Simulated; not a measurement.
# CaBe: a trial structure relaxed, part 3 of 4

Aim: relax a trial structure of CaBe and see where it ends, then test the end with a random kick.

DFT PBE, scalar-relativistic, plane waves, PAW. The steps go on from the part before.

### 9 A loose first relaxation (after the kick)

input.yaml reads:

```yaml
crystal:
  lattice:
    - [4.9224817138, 0.0, 0.0]
    - [0.0, 4.188765327, 0.0]
    - [-2.4085441952, 0.0, 4.3639694023]
  atoms:
    - { symbol: Ca, position: [0.670601497, 0.9331018676, 0.3296874742] }
    - { symbol: Ca, position: [0.329398503, 0.4331018676, 0.6703125258] }
    - { symbol: Be, position: [0.984504214, 0.0662996507, 0.9953082555] }
    - { symbol: Be, position: [0.015495786, 0.5662996507, 0.0046917445] }
basis:
  ecutwfc: 420
kpoints:
  mp_grid: { grid: [4, 4, 4] }
hamiltonian:
  xc: pbe
scf:
  occupations: { method: gaussian, width: 0.1 }
  lower_state_search: "off"
output:
  forces: true
  stress: true
  eigenvalues: true
relax:
  adjacent_minimum: "off"
  f_tol: 0.04
  max_steps: 70
  cell: { stress_tol: 0.4 }
```

Run with:

```bash
$ dft run input.yaml --threads 1 --pin off --max-ram 2560MiB --backend cpu --events-out ev --progress --plain --runs-dir out
```

Output:

```text
Warning: RAYON_NUM_THREADS=1 ignored (pool sized by the plan → 1); use --threads N
Engine: dft, aarch64-unknown-linux-gnu
Pseudopotentials: kind: paw
Pseudopotential: Ca, paw, valence charge 10, recommended cutoff 420 eV (normal), Ca.paw
Pseudopotential: Be, paw, valence charge 2, recommended cutoff 420 eV (normal), Be.paw
Functional definition: PBE
  parameter kappa = 0.804
  parameter beta = 0.06672455060314922
  exchange = pbe_x(kappa = kappa, mu = beta*pi^2/3)
  correlation = pbe_c(beta = beta)
Crystal: 4 atoms, lattice volume = 89.981 Å³
Basis set: ecut = 420 eV, 1741 PW (Γ), exchange–correlation on 72×60×72 points (8 copies of the dense FFT grid, shifted against one another)
Bands: 16, of which v1, the nominal top of the filled ones, is band 12 counted from 1 (11 counted from 0)
Symmetry: 2 space group operations
Space group: P21 (ITA 4), of the structure as read, at distance tolerance 4.5e-5 Å
k-points: 30 of 64 (time reversal used)
Non-local potential: Ca, projectors of the file, l = 0: 3, l = 1: 2, l = 2: 2
Non-local potential: Be, projectors of the file, l = 0: 2, l = 1: 2, l = 2: 1
PAW form: soft (Blöchl's): semilocal exchange-correlation on the pseudo side does not see the compensation charge
PAW one-centre angular grid: Ca, 110 points (default); XC on 64 Gauss nodes
PAW one-centre angular grid: Be, 110 points (default); XC on 64 Gauss nodes
Initial density: superposition of atomic densities (neutral atoms: chi_scale 0, normalization atom), corrected by the library's trained network
Initial wavefunctions: pseudopotential atomic-orbital guess
Functional: x = pbe(κ = 0.804, μ = 0.2195149727645171), c = pbe(β = 0.06672455060314922)
SCF iter   1: F=—  HF=-3818.321132 eV  |F-HF|=—  |Δ(HF+E_count)|=         —  Δρ=4.48e-3  dr2=5.35e-2  ethr=1.77e-3  ⟨swp⟩=6.2  Hψ=2792  notcnv=0
preconditioner: auto → Kerker (q_TF=auto, 2.189 Å⁻¹)  [metal: Δε(μ)=0.063 eV  Ē_g=3.782 eV  σ=0.100 eV  W_gap=0.34  n_scr=20 (ndim 8)  ℏωp=11.1 eV  f_vac=0.000  D(μ)=1.15/eV (n_scr^D=8)]
SCF iter   2: F=—  HF=-3818.311960 eV  |F-HF|=—  |Δ(HF+E_count)|=   9.17e-3  Δρ=2.32e-3  dr2=1.37e-2  ethr=2.23e-4  ⟨swp⟩=1.0  Hψ=720  notcnv=0
SCF iter   3: F=—  HF=-3818.309086 eV  |F-HF|=—  |Δ(HF+E_count)|=   2.87e-3  Δρ=3.17e-4  dr2=1.64e-4  ethr=5.72e-5  ⟨swp⟩=2.0  Hψ=596  notcnv=0
SCF iter   4: F=—  HF=-3818.309083 eV  |F-HF|=—  |Δ(HF+E_count)|=   2.85e-6  Δρ=9.41e-5  dr2=1.22e-5  ethr=6.83e-7  ⟨swp⟩=2.5  Hψ=778  notcnv=0
SCF iter   5: F=—  HF=-3818.309053 eV  |F-HF|=—  |Δ(HF+E_count)|=   2.97e-5  Δρ=1.86e-5  dr2=3.60e-7  ethr=5.09e-8  ⟨swp⟩=2.0  Hψ=715  notcnv=0
SCF iter   6: F=-3818.309053 eV  HF=-3818.309053 eV  |F-HF|=4.77e-10  |Δ(HF+E_count)|=   5.80e-8  Δρ=4.19e-6  dr2=1.60e-8  ethr=4.17e-10  ⟨swp⟩=5.9  Hψ=2466  notcnv=0
SCF 1 converged in 6 iterations: F = -3818.309053 eV  dr2 = 1.60e-8
relax step   1: F+E_penalty+E_count = -3818.30905323 eV  Δ(F+E_penalty+E_count) = +0.000e0 eV  max|allowed force component| = 4.047e-1 eV/Å  Δτ_max = 0.0000 Å  P = +0.090 GPa  Ω = 89.981 Å³  (6 SCF iters, dr2 threshold 1.00e-7 eV, accepted)
Crystal: 4 atoms, lattice volume = 90.474 Å³
Basis set: ecut = 420 eV, 1753 PW (Γ), exchange–correlation on 72×60×72 points (8 copies of the dense FFT grid, shifted against one another)
Initial density: handed on by an earlier stage of this run
Initial wavefunctions: those handed on with the density
iter 1 solved again at ethr=1.33e-4 eV; its pass at ethr=3.10e-3 eV (dr2=3.20e-2 eV) is discarded
SCF iter   1: F=—  HF=-3818.316766 eV  |F-HF|=—  |Δ(HF+E_count)|=         —  Δρ=4.91e-3  dr2=3.04e-2  ethr=1.33e-4  ⟨swp⟩=1.0  Hψ=3569  notcnv=0
preconditioner: auto → Resta (q_TF=auto, 2.187 Å⁻¹)  ε∞=9.9  [insulator: Δε(μ)=0.123 eV  Ē_g=3.700 eV  σ=0.100 eV  W_gap=0.51  n_scr=20 (ndim 8)  ℏωp=11.0 eV  f_vac=0.000  D(μ)=1.41/eV (n_scr^D=8)  ε∞_Penn≈9.9]
SCF iter   2: F=—  HF=-3818.312386 eV  |F-HF|=—  |Δ(HF+E_count)|=   4.38e-3  Δρ=2.84e-3  dr2=1.02e-2  ethr=1.27e-4  ⟨swp⟩=1.0  Hψ=480  notcnv=0
SCF iter   3: F=—  HF=-3818.310065 eV  |F-HF|=—  |Δ(HF+E_count)|=   2.32e-3  Δρ=2.42e-4  dr2=6.85e-5  ethr=4.26e-5  ⟨swp⟩=2.0  Hψ=598  notcnv=0
SCF iter   4: F=—  HF=-3818.310078 eV  |F-HF|=—  |Δ(HF+E_count)|=   1.27e-5  Δρ=6.88e-5  dr2=4.82e-6  ethr=2.85e-7  ⟨swp⟩=2.7  Hψ=773  notcnv=0
SCF iter   5: F=—  HF=-3818.310080 eV  |F-HF|=—  |Δ(HF+E_count)|=   1.77e-6  Δρ=1.54e-5  dr2=4.13e-7  ethr=1.67e-9  ⟨swp⟩=7.0  Hψ=2681  notcnv=0
SCF iter   6: F=-3818.310080 eV  HF=-3818.310080 eV  |F-HF|=3.18e-11  |Δ(HF+E_count)|=   5.53e-8  Δρ=3.04e-6  dr2=8.59e-9  ethr=1.67e-9  ⟨swp⟩=4.0  Hψ=1450  notcnv=0
SCF 2 converged in 6 iterations: F = -3818.310080 eV  dr2 = 8.59e-9
relax step   2: F+E_penalty+E_count = -3818.31007961 eV  Δ(F+E_penalty+E_count) = -1.026e-3 eV  max|allowed force component| = 5.243e-1 eV/Å  Δτ_max = 0.1182 Å  P = -0.021 GPa  Ω = 90.474 Å³  energy of the carried Pulay correction = -3.455e-5 eV  (6 SCF iters, dr2 threshold 4.00e-7 eV, accepted)
Crystal: 4 atoms, lattice volume = 88.800 Å³
Basis set: ecut = 420 eV, 1715 PW (Γ), exchange–correlation on 72×60×72 points (8 copies of the dense FFT grid, shifted against one another)
iter 1 solved again at ethr=1.47e-4 eV; its pass at ethr=3.10e-3 eV (dr2=3.53e-2 eV) is discarded
SCF iter   1: F=—  HF=-3818.368876 eV  |F-HF|=—  |Δ(HF+E_count)|=         —  Δρ=6.73e-3  dr2=3.51e-2  ethr=1.47e-4  ⟨swp⟩=1.0  Hψ=3545  notcnv=0
preconditioner: auto → Kerker (q_TF=auto, 2.194 Å⁻¹)  [metal: Δε(μ)=0.085 eV  Ē_g=3.737 eV  σ=0.100 eV  W_gap=0.40  n_scr=20 (ndim 8)  ℏωp=11.1 eV  f_vac=0.000  D(μ)=2.00/eV (n_scr^D=8)]
SCF iter   2: F=—  HF=-3818.366620 eV  |F-HF|=—  |Δ(HF+E_count)|=   2.26e-3  Δρ=4.07e-3  dr2=1.34e-2  ethr=1.46e-4  ⟨swp⟩=1.0  Hψ=480  notcnv=0
SCF iter   3: F=—  HF=-3818.365162 eV  |F-HF|=—  |Δ(HF+E_count)|=   1.46e-3  Δρ=3.64e-4  dr2=1.11e-4  ethr=5.59e-5  ⟨swp⟩=2.1  Hψ=570  notcnv=0
SCF iter   4: F=—  HF=-3818.365191 eV  |F-HF|=—  |Δ(HF+E_count)|=   2.87e-5  Δρ=1.30e-4  dr2=1.11e-5  ethr=4.64e-7  ⟨swp⟩=2.5  Hψ=748  notcnv=0
SCF iter   5: F=—  HF=-3818.365197 eV  |F-HF|=—  |Δ(HF+E_count)|=   6.58e-6  Δρ=2.59e-5  dr2=5.26e-7  ethr=4.63e-8  ⟨swp⟩=3.0  Hψ=802  notcnv=0
SCF iter   6: F=-3818.365198 eV  HF=-3818.365198 eV  |F-HF|=5.68e-8  |Δ(HF+E_count)|=   2.97e-7  Δρ=8.57e-6  dr2=9.71e-8  ethr=1.67e-9  ⟨swp⟩=6.0  Hψ=2195  notcnv=0
SCF 3 converged in 6 iterations: F = -3818.365198 eV  dr2 = 9.71e-8
relax step   3: F+E_penalty+E_count = -3818.36519761 eV  Δ(F+E_penalty+E_count) = -5.512e-2 eV  max|allowed force component| = 4.926e-3 eV/Å  Δτ_max = 0.1673 Å  P = +0.621 GPa  Ω = 88.800 Å³  energy of the carried Pulay correction = +8.354e-5 eV  (6 SCF iters, dr2 threshold 4.00e-7 eV, accepted)
Crystal: 4 atoms, lattice volume = 90.188 Å³
Basis set: ecut = 420 eV, 1747 PW (Γ), exchange–correlation on 72×60×72 points (8 copies of the dense FFT grid, shifted against one another)
iter 1 solved again at ethr=2.10e-5 eV; its pass at ethr=3.10e-3 eV (dr2=5.05e-3 eV) is discarded
SCF iter   1: F=—  HF=-3818.371623 eV  |F-HF|=—  |Δ(HF+E_count)|=         —  Δρ=1.62e-3  dr2=5.43e-3  ethr=2.10e-5  ⟨swp⟩=1.8  Hψ=3382  notcnv=0
preconditioner: auto → Kerker (q_TF=auto, 2.188 Å⁻¹)  [metal: Δε(μ)=0.097 eV  Ē_g=3.699 eV  σ=0.100 eV  W_gap=0.47  n_scr=20 (ndim 8)  ℏωp=11.1 eV  f_vac=0.000  D(μ)=2.59/eV (n_scr^D=20)]
SCF iter   2: F=—  HF=-3818.370887 eV  |F-HF|=—  |Δ(HF+E_count)|=   7.36e-4  Δρ=7.55e-4  dr2=7.61e-4  ethr=2.10e-5  ⟨swp⟩=1.4  Hψ=503  notcnv=0
preconditioner: auto → Resta (q_TF=auto, 2.188 Å⁻¹)  ε∞=9.9  [insulator: Δε(μ)=0.116 eV  Ē_g=3.710 eV  σ=0.100 eV  W_gap=0.55  n_scr=20 (ndim 8)  ℏωp=11.1 eV  f_vac=0.000  D(μ)=2.42/eV (n_scr^D=20)  ε∞_Penn≈9.9]
SCF iter   3: F=—  HF=-3818.370796 eV  |F-HF|=—  |Δ(HF+E_count)|=   9.09e-5  Δρ=2.48e-4  dr2=6.23e-5  ethr=3.17e-6  ⟨swp⟩=1.4  Hψ=501  notcnv=0
SCF iter   4: F=—  HF=-3818.370850 eV  |F-HF|=—  |Δ(HF+E_count)|=   5.43e-5  Δρ=3.47e-5  dr2=1.11e-6  ethr=2.60e-7  ⟨swp⟩=1.9  Hψ=533  notcnv=0
SCF iter   5: F=-3818.370850 eV  HF=-3818.370850 eV  |F-HF|=2.01e-8  |Δ(HF+E_count)|=   2.50e-8  Δρ=7.73e-6  dr2=5.52e-8  ethr=1.67e-9  ⟨swp⟩=5.6  Hψ=2308  notcnv=0
SCF 4 converged in 5 iterations: F = -3818.370850 eV  dr2 = 5.52e-8
relax step   4: F+E_penalty+E_count = -3818.37085043 eV  Δ(F+E_penalty+E_count) = -5.653e-3 eV  max|allowed force component| = 3.223e-3 eV/Å  Δτ_max = 0.0248 Å  P = +0.056 GPa  Ω = 90.188 Å³  energy of the carried Pulay correction = -1.450e-5 eV  (5 SCF iters, dr2 threshold 4.00e-7 eV, accepted)
Initial wavefunctions: pseudopotential atomic-orbital guess (no wavefunctions were taken with the density)
iter 1 solved again at ethr=7.98e-9 eV; its pass at ethr=3.10e-3 eV (dr2=1.92e-6 eV) is discarded
SCF iter   1: F=—  HF=-3818.370829 eV  |F-HF|=—  |Δ(HF+E_count)|=         —  Δρ=1.49e-5  dr2=7.24e-8  ethr=7.98e-9  ⟨swp⟩=3.6  Hψ=4291  notcnv=0
preconditioner: auto → Resta (q_TF=auto, 2.188 Å⁻¹)  ε∞=9.9  [insulator: Δε(μ)=0.124 eV  Ē_g=3.714 eV  σ=0.100 eV  W_gap=0.59  n_scr=20 (ndim 8)  ℏωp=11.1 eV  f_vac=0.000  D(μ)=2.34/eV (n_scr^D=20)  ε∞_Penn≈9.9]
SCF iter   2: F=—  HF=-3818.370886 eV  |F-HF|=—  |Δ(HF+E_count)|=   5.73e-5  Δρ=8.14e-6  dr2=3.57e-8  ethr=3.02e-10  ⟨swp⟩=2.0  Hψ=593  notcnv=0
SCF iter   3: F=—  HF=-3818.370886 eV  |F-HF|=—  |Δ(HF+E_count)|=   6.70e-8  Δρ=2.94e-6  dr2=7.06e-9  ethr=1.49e-10  ⟨swp⟩=2.0  Hψ=587  notcnv=0
SCF iter   4: F=-3818.370886 eV  HF=-3818.370886 eV  |F-HF|=2.23e-11  |Δ(HF+E_count)|=   5.29e-9  Δρ=7.65e-7  dr2=5.89e-10  ethr=1.07e-11  ⟨swp⟩=4.7  Hψ=1920  notcnv=0
SCF 5 converged in 4 iterations: F = -3818.370886 eV  dr2 = 5.89e-10
relax step   5: F+E_penalty+E_count = -3818.37088629 eV  Δ(F+E_penalty+E_count) = -3.586e-5 eV  max|allowed force component| = 3.204e-3 eV/Å  Δτ_max = 0.0000 Å  P = +0.056 GPa  Ω = 90.188 Å³  stress off target by 1.18e-1 GPa  SCF on the basis re-selected at this cell (its energy is not comparable with the rows above)  (4 SCF iters)
basis re-selected at this cell: Δ(F+E_penalty+E_count) = -3.586e-5 eV, ΔP = +0.000 GPa vs the last step (what re-selecting the basis moved, of the pressure what is left beyond the Pulay correction that the steps carried, after the strain that the cell walked since its last selection, with what the two solves' SCF thresholds leave and, on support functions, any second-order correction that the steps lacked; it is no measure of the basis error at this ecutwfc). This SCF's stress stands 1.18e-1 GPa from its target on what of the cell is left free (relax.cell.stress_tol is 4.00e-1 GPa) and its largest allowed force component is 3.20e-3 eV/Å (relax.f_tol is 4.00e-2 eV/Å): within both
SCF converged after 4 iterations
Free energy (F): -3818.370886 eV
Harris-Foulkes:  -3818.370886 eV  (|F-HF|=2.23e-11)
Internal energy: -3818.359174 eV  (E = F + TS)
E sigma→0 (E₀):  -3818.365030 eV
Entropy (-TS):   -0.011712 eV (-2.928 meV/atom)
Fermi energy:    5.723167 eV
--- Per-component energies (eV) ---
  E_band       = -310.606155
  E_kinetic    = 590.591795
  E_local      = -1626.076793  (includes V_loc(G=0)·N_el)
  E_nonlocal   = 137.262462
  E_hartree    = 549.436237
  E_xc         = -310.473222
  E_vxc        = -379.299657  (∫ρ·V_xc dr)
  E_paw        = -1835.800321  (= ΣΔE_a)
  E_vpaw       = -131.956619  (= ΣTr[D̂ρ^β])
  E_aug_tail   = -0.000014  (compensation charges beyond the density's cutoff)
  E_ewald      = -1323.299318
  E_smearing   = -0.011712  (= −TS)
  E_closure    = -0.000000  (closes the sum)
  Σ components = -3818.370886   (vs F -3818.370886, Δ=0.00e0)
--- Forces (eV/Å), atoms counted from 1 ---
  atom   1  Ca    -0.00092183    -0.00320460     0.00003796
  atom   2  Ca     0.00092183    -0.00320460    -0.00003796
  atom   3  Be     0.00019063     0.00320370    -0.00086484
  atom   4  Be    -0.00019063     0.00320370     0.00086484
  max |Σ_I F_I| component: 1.79e-6 eV/Å
--- Stress (GPa, compression-positive) ---
        0.101218       0.000000       0.007615
        0.000000      -0.048658      -0.000000
        0.007615      -0.000000       0.115074
  P = ⅓ Tr σ = 0.0559 GPa (0.559 kbar)
--- Band table (eV; the first three rows and the last of 30) ---
  k-point 0: bands = ["-35.5050", "-35.4581", "-16.6194", "-16.5464", "-16.5462", "-16.4686", "-16.4042", "-16.4042", "0.0565", "4.7988", "4.8731", "4.8744", "7.2724", "7.9430", "8.0815", "8.0829"]
  k-point 1: bands = ["-35.4990", "-35.4640", "-16.6001", "-16.5598", "-16.5401", "-16.4877", "-16.4199", "-16.3929", "0.5020", "3.8305", "5.0390", "5.1342", "6.4991", "7.9293", "8.0841", "8.2293"]
  k-point 2: bands = ["-35.4892", "-35.4736", "-16.5716", "-16.5690", "-16.5317", "-16.5187", "-16.4377", "-16.3832", "1.2256", "2.8207", "5.2237", "5.6719", "5.6875", "7.5373", "7.7944", "8.2874"]
  k-point 29: bands = ["-35.4793", "-35.4793", "-16.6444", "-16.6444", "-16.4741", "-16.4741", "-16.4199", "-16.4199", "2.5950", "2.5950", "4.9139", "4.9139", "6.3027", "6.3027", "7.7756", "7.7756"]
--- Relaxed structure (4 steps of the walk, 4 accepted, 1 SCFs on fresh bases) ---
  F+E_penalty+E_count = -3818.37088629 eV   max|allowed force component| = 3.204e-3 eV/Å   (the final SCF, on the basis selected at the relaxed cell)
  cell:  # Å, volume = 90.1878 Å³
    - [5.005704723350575, -6.917488019344876e-18, -0.031153596466261507]
    - [-5.886407639491538e-18, 4.156987692848395, -6.319241692809736e-18]
    - [-2.476883634098756, -3.1988673025228823e-18, 4.349562984708351]
  atoms:
    - { symbol: Ca, position: [0.6666931831236405, 0.8809368917083029, 0.3333493264978304] }
    - { symbol: Ca, position: [0.3333068168763596, 0.38093689170830264, 0.6666506735021698] }
    - { symbol: Be, position: [1.0000141619918543, 0.11846462659169733, 1.0000521463965288] }
    - { symbol: Be, position: [-1.416199185449092e-5, 0.6184646265916974, -5.2146396528594924e-5] }
```

It took 18 s on 1 thread of Arm Neoverse V2, shared host; peak memory 0.36 GiB.

Relaxation path:

| step | E - E(step 1) (eV/cell) | largest force component (eV/Å) | pressure (GPa) | volume (Å³) |
| --- | --- | --- | --- | --- |
| 1 | 0.0000 | 0.4047 | 0.09 | 89.98 |
| 2 | -0.0010 | 0.5243 | -0.02 | 90.47 |
| 3 | -0.0561 | 0.0049 | 0.62 | 88.80 |
| 4 | -0.0618 | 0.0032 | 0.06 | 90.19 |
| 5 | -0.0618 | 0.0032 | 0.06 | 90.19 |

Step 1 is the start. Step 5 repeats the geometry before it on a plane-wave basis chosen anew for that cell, so its energy need not be comparable with the rows above.

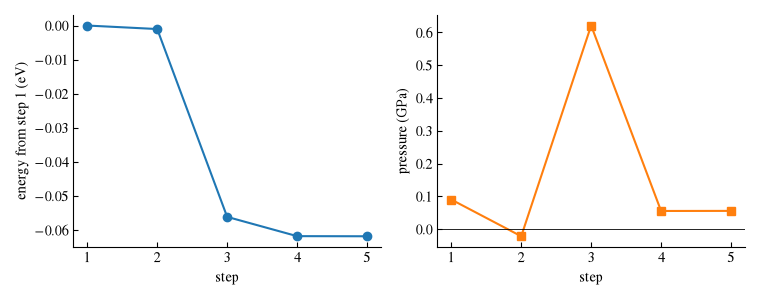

Energy and pressure along the relaxation.

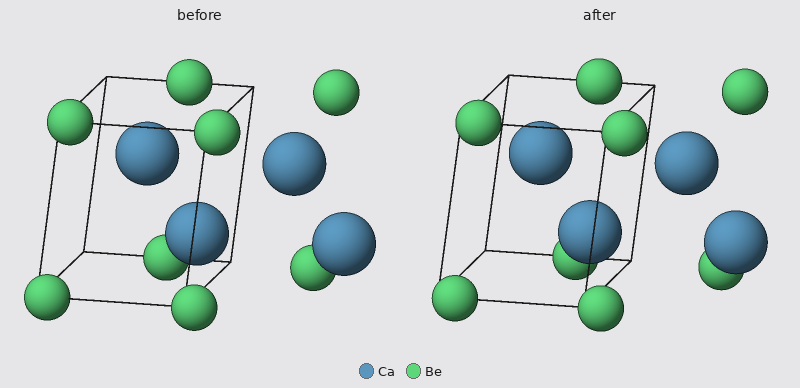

Before and after, at one scale.

|  | before | after | change |
| --- | --- | --- | --- |
| a (Å) | 4.922 | 5.006 | +1.7 % |
| b (Å) | 4.189 | 4.157 | -0.8 % |
| c (Å) | 4.985 | 5.005 | +0.4 % |
| β (°) | 118.90 | 120.02 | +0.9 % |
| volume (Å³/atom) | 22.50 | 22.55 | +0.2 % |
| shortest distance (Å) | 2.099 | 2.078 | -1.0 % |
| space group (0.01 Å) | P2_1 | P6_3mc | changed |

(Continued in part 4 of 4.)
